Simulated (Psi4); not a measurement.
## Single-point calculation, with input and output: SnH₂O₂

- system: SnH₂O₂, SMILES [OH][Sn][OH]
- method: PBE/def2-TZVPP, RKS, core potentials def2 (Psi4 1.11)

The geometry comes from this level: PBE0-D4/def2-TZVP.

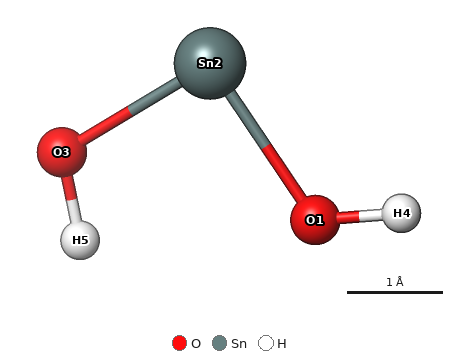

Fig. 1: The structure (ball-and-stick view, seen at a tilt; atoms are numbered from 1 in the order of the input). Sticks mark near contacts.

The input (h2o2sn.py):
```python
import psi4

psi4.set_memory('1600 MB')
psi4.set_num_threads(1)
psi4.set_output_file('output.dat', False)

geom = psi4.geometry("""
O     -0.984300     0.177800    -0.613800
Sn    -0.153700    -0.943900     0.800900
O      1.561800     0.002900     0.636100
H     -1.901200    -0.005600    -0.831400
H      1.527200     0.695100    -0.033300
symmetry c1
""")

options = {'basis': 'def2-TZVPP', 'scf_type': 'df', 'guess': 'core'}
psi4.set_options(options)

e_tot, wfn = psi4.energy('pbe', molecule=geom, return_wfn=True)
print(f'pbe energy: {e_tot:.10f} Eh')
for k, v in sorted(psi4.core.scalar_variables().items()):
    print(f'{k:45s} {v:18.10f}')
```

Hardware: 1 thread of Intel Xeon @ 2.50GHz (Skylake/Cascade Lake), 64 GiB of memory available, shared host.

Launch command:
```bash
python h2o2sn.py
```

What the program printed:
```
Psi4 1.11 release

   => Loading Basis Set <=

    Name: DEF2-TZVPP
    Role: ORBITAL
    Keyword: BASIS

    !!!  WARNING: ECP capability is in beta. Please check occupations closely.  !!!

         ---------------------------------------------------------
                                   SCF
                              RKS Reference
                        1 Threads,   1525 MiB Core
         ---------------------------------------------------------

  ==> Geometry <==

    Molecular point group: c1
    Full point group: C1

    Geometry (in Angstrom), charge = 0, multiplicity = 1:

       Center              X                  Y                   Z               Mass
    ------------   -----------------  -----------------  -----------------  -----------------
         O           -0.922127457982     0.889853557186    -1.234398614681    15.994914619570
         SN          -0.091527457982    -0.231846442814     0.180301385319   119.902201630000
         O            1.623972542018     0.714953557186     0.015501385319    15.994914619570
         H           -1.839027457982     0.706453557186    -1.451998614681     1.007825032230
         H            1.589372542018     1.407153557186    -0.653898614681     1.007825032230

  Running in c1 symmetry.

  Rotational constants: A =      0.32310  B =      0.23682  C =      0.13666 [cm^-1]
  Rotational constants: A =   9686.42745  B =   7099.68263  C =   4096.87298 [MHz]
  Nuclear repulsion =  127.037901285481269

  Charge       = 0
  Multiplicity = 1
  Electrons    = 40
  Nalpha       = 20
  Nbeta        = 20

  ==> Algorithm <==

  SCF Algorithm Type is DF.
  DIIS enabled.
  MOM disabled.
  Fractional occupation disabled.
  Guess Type is CORE.
  Energy threshold   = 1.00e-06
  Density threshold  = 1.00e-06
  Integral threshold = 1.00e-12

  ==> Primary Basis <==

  Basis Set: DEF2-TZVPP
    Blend: DEF2-TZVPP
    Number of shells: 50
    Number of basis functions: 140
    Number of Cartesian functions: 161
    Spherical Harmonics?: true
    Max angular momentum: 3

  Core potential: DEF2-TZVPP
    Number of shells: 4
    Number of ECP primitives: 18
    Number of ECP core electrons: 28
    Max angular momentum: 3

  ==> DFT Potential <==

   => LibXC <=

    Version 7.1.2

   => Composite Functional: PBE <=

    PBE GGA Exchange-Correlation Functional

    Deriv               =              1
    GGA                 =           TRUE
    Meta                =          FALSE

    Exchange Hybrid     =          FALSE
    MP2 Hybrid          =          FALSE

   => Exchange Functionals <=

    1.0000     XC_GGA_X_PBE

   => Correlation Functionals <=

    1.0000     XC_GGA_C_PBE

   => LibXC Density Thresholds  <==

    XC_GGA_C_PBE:  1.00E-12
    XC_GGA_X_PBE:  1.00E-15

   => Molecular Quadrature <=

    Radial Scheme          =       TREUTLER
    Pruning Scheme         =           NONE
    Nuclear Scheme         =       TREUTLER

    Blocking Scheme        =         OCTREE
    BS radius alpha        =              1
    Pruning alpha          =              1
    Radial Points          =             75
    Spherical Points       =            302
    Total Points           =         109357
    Total Blocks           =            863
    Max Points             =            256
    Max Functions          =            138
    Weights Tolerance      =       1.00E-15

   => Loading Basis Set <=

    Name: (DEF2-TZVPP AUX)
    Role: JKFIT
    Keyword: DF_BASIS_SCF

  ==> Integral Setup <==

  DFHelper Memory: AOs need 0.064 GiB; user supplied 0.781 GiB.
  SCF_SUBTYPE=INCORE selected. In-core MEM_DF algorithm will be used.
  Using in-core AOs.

  ==> MemDFJK: Density-Fitted J/K Matrices <==

    J tasked:                   Yes
    K tasked:                    No
    wK tasked:                   No
    Memory [MiB]:               799
    Algorithm:                 Core
    Schwarz Cutoff:           1E-12
    Mask sparsity (%):       2.2755
    Fitting Condition:        1E-10

   => Auxiliary Basis Set <=

  Basis Set: (DEF2-TZVPP AUX)
    Blend: DEF2-UNIVERSAL-JKFIT
    Number of shells: 108
    Number of basis functions: 408
    Number of Cartesian functions: 535
    Spherical Harmonics?: true
    Max angular momentum: 5

  Cached 100.0% of DFT collocation blocks in 0.336 [GiB].

  Minimum eigenvalue in the overlap matrix is 2.0721914588E-03.
  Reciprocal condition number of the overlap matrix is 3.7551016759E-04.
    Using symmetric orthogonalization.

  ==> Pre-Iterations <==

  SCF Guess: Core (One-Electron) Hamiltonian.

   -------------------------------------------------------
    Irrep   Nso     Nmo     Nalpha   Nbeta   Ndocc  Nsocc
   -------------------------------------------------------
     A        140     140      20      20      20       0
   -------------------------------------------------------
    Total     140     140      20      20      20       0
   -------------------------------------------------------

  ==> Iterations <==

                           Total Energy        Delta E     RMS |[F,P]|

   @DF-RKS iter   1:  -290.31425107709970   -2.90314e+02   7.01209e-02 ADIIS/DIIS
   @DF-RKS iter   2:  -160.48538813801338    1.29829e+02   6.45496e-02 ADIIS/DIIS
   @DF-RKS iter   3:  -356.71507563379083   -1.96230e+02   2.87809e-02 ADIIS/DIIS
   @DF-RKS iter   4:  -361.77807870449965   -5.06300e+00   2.35254e-02 ADIIS/DIIS
   @DF-RKS iter   5:  -365.23324027915265   -3.45516e+00   1.00388e-02 ADIIS/DIIS
   @DF-RKS iter   6:  -365.69651630736746   -4.63276e-01   5.74408e-03 ADIIS/DIIS
   @DF-RKS iter   7:  -365.85371294220084   -1.57197e-01   3.12862e-03 ADIIS/DIIS
   @DF-RKS iter   8:  -365.89970320097211   -4.59903e-02   1.89326e-03 ADIIS/DIIS
   @DF-RKS iter   9:  -365.92299494056516   -2.32917e-02   9.20326e-04 ADIIS/DIIS
   @DF-RKS iter  10:  -365.92919069770812   -6.19576e-03   2.58923e-04 ADIIS/DIIS
   @DF-RKS iter  11:  -365.92960686732602   -4.16170e-04   4.34726e-05 DIIS
   @DF-RKS iter  12:  -365.92961844080446   -1.15735e-05   7.30050e-06 DIIS
   @DF-RKS iter  13:  -365.92961874278194   -3.01977e-07   1.85211e-06 DIIS
   @DF-RKS iter  14:  -365.92961877007599   -2.72940e-08   4.48615e-07 DIIS
  Energy and wave function converged.

  ==> Post-Iterations <==

   Electrons on quadrature grid:
      Ntotal   =   40.0000383027 ; deviation = 3.830e-05

    Orbital Energies [Eh]
    ---------------------

    Doubly Occupied:

       1A    -18.733720     2A    -18.728882     3A     -4.890527
       4A     -3.276818     5A     -3.269413     6A     -3.266303
       7A     -0.953400     8A     -0.948401     9A     -0.936739
      10A     -0.934115    11A     -0.928914    12A     -0.872204
      13A     -0.844716    14A     -0.462048    15A     -0.411107
      16A     -0.332877    17A     -0.277741    18A     -0.275879
      19A     -0.249954    20A     -0.231443

    Virtual:

      21A     -0.095141    22A     -0.038783    23A     -0.011942
      24A      0.045804    25A      0.074961    26A      0.090520
      27A      0.115060    28A      0.133102    29A      0.189447
      30A      0.192259    31A      0.196077    32A      0.221028
      33A      0.263817    34A      0.271093    35A      0.364786
      36A      0.394253    37A      0.463322    38A      0.475541
      39A      0.483660    40A      0.492223    41A      0.514248
      42A      0.564254    43A      0.601008    44A      0.619980
      45A      0.642081    46A      0.658083    47A      0.686807
      48A      0.705801    49A      0.724376    50A      0.733888
      51A      0.774921    52A      0.782882    53A      0.802178
      54A      0.834497    55A      0.915980    56A      0.923151
      57A      1.008806    58A      1.039139    59A      1.049434
      60A      1.055444    61A      1.071944    62A      1.095320
      63A      1.166361    64A      1.208736    65A      1.227578
      66A      1.642213    67A      1.665498    68A      1.683984
      69A      1.749341    70A      1.766771    71A      1.796355
      72A      1.853676    73A      1.866814    74A      1.932133
      75A      2.079301    76A      2.167368    77A      2.204723
      78A      2.211050    79A      2.254071    80A      2.297516
      81A      2.311189    82A      2.353197    83A      2.404200
      84A      2.423671    85A      2.508875    86A      2.523130
      87A      2.633930    88A      2.763047    89A      2.932645
      90A      3.036810    91A      3.171701    92A      3.183864
      93A      3.190751    94A      3.253124    95A      3.259278
      96A      3.305464    97A      3.411056    98A      3.522220
      99A      3.524975   100A      3.683341   101A      3.734970
     102A      3.922477   103A      3.944794   104A      3.984861
     105A      4.022045   106A      4.141996   107A      4.157472
     108A      4.771979   109A      4.795354   110A      5.052918
     111A      5.066751   112A      5.068868   113A      5.084556
     114A      5.306818   115A      5.325636   116A      5.336967
     117A      5.357681   118A      6.239136   119A      6.263485
     120A      6.295235   121A      6.310328   122A      6.311611
     123A      6.376135   124A      6.458376   125A      6.499890
     126A      6.526452   127A      6.539152   128A      6.607411
     129A      6.679267   130A      6.986622   131A      7.042761
     132A      7.225119   133A      7.239658   134A     36.055403
     135A     36.605105   136A     36.821749   137A     36.846649
     138A     43.117691   139A     43.157166   140A    113.439228

    Final Occupation by Irrep:
              A
    DOCC [    20 ]
    NA   [    20 ]
    NB   [    20 ]

  @DF-RKS Final Energy:  -365.92961877007599

   => Energetics <=

    Nuclear Repulsion Energy =            127.0379012854812686
    One-Electron Energy =                -838.9914237587174739
    Two-Electron Energy =                 381.8862150180628419
    DFT Exchange-Correlation Energy =     -35.8623113149025983
    Empirical Dispersion Energy =           0.0000000000000000
    VV10 Nonlocal Energy =                  0.0000000000000000
    Total Energy =                       -365.9296187700759901

Computation Completed

Properties will be evaluated at   0.000000,   0.000000,   0.000000 [a0]

Properties computed using the SCF density matrix

 Multipole Moments:

 ------------------------------------------------------------------------------------
     Multipole            Electronic (a.u.)      Nuclear  (a.u.)        Total (a.u.)
 ------------------------------------------------------------------------------------

 L = 1.  Multiply by 2.5417464519 to convert [e a0] to [Debye]
 Dipole X            :         -7.1587816            6.3334203           -0.8253613
 Dipole Y            :        -19.0295490           18.6165279           -0.4130212
 Dipole Z            :         14.9495961          -14.9107793            0.0388168
 Magnitude           :                                                    0.9237502

 ------------------------------------------------------------------------------------

	total time  =          8 seconds =       0.13 minutes
```

Standard output:
```
pbe energy: -365.9296187701 Eh
CURRENT ENERGY                                   -365.9296187701
CURRENT REFERENCE ENERGY                         -365.9296187701
DD SOLVATION ENERGY                                 0.0000000000
DFT FUNCTIONAL TOTAL ENERGY                      -365.9296187701
DFT TOTAL ENERGY                                 -365.9296187701
DFT VV10 ENERGY                                     0.0000000000
DFT XC ENERGY                                     -35.8623113149
GRID ELECTRONS ALPHA                               20.0000191513
GRID ELECTRONS BETA                                20.0000191513
GRID ELECTRONS TOTAL                               40.0000383027
NUCLEAR REPULSION ENERGY                          127.0379012855
ONE-ELECTRON ENERGY                              -838.9914237587
PCM POLARIZATION ENERGY                             0.0000000000
PE ENERGY                                           0.0000000000
SCF ITERATION ENERGY                             -365.9296187701
SCF ITERATIONS                                     14.0000000000
SCF TOTAL ENERGY                                 -365.9296187701
TWO-ELECTRON ENERGY                               381.8862150181
XC GRID RADIAL POINTS                              75.0000000000
XC GRID SPHERICAL POINTS                          302.0000000000
XC GRID TOTAL POINTS                           109357.0000000000
```

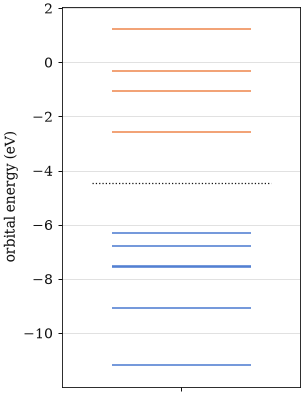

Fig. 2: Orbital energies near the frontier; the dotted line parts filled from empty levels, and levels within 0.02 eV of each other stand side by side. Highest filled −6.30 eV, lowest empty −2.59 eV, 3.71 eV apart.

Key numbers:

| quantity | value |
| --- | --- |
| outcome | converged |
| total energy | −365.929619 hartree |
| basis functions | 140 |
| HOMO | −6.30 eV |
| LUMO | −2.59 eV |
| dipole moment | 2.35 D |
| wall time | 10 s |
| peak memory | 0.61 GiB |
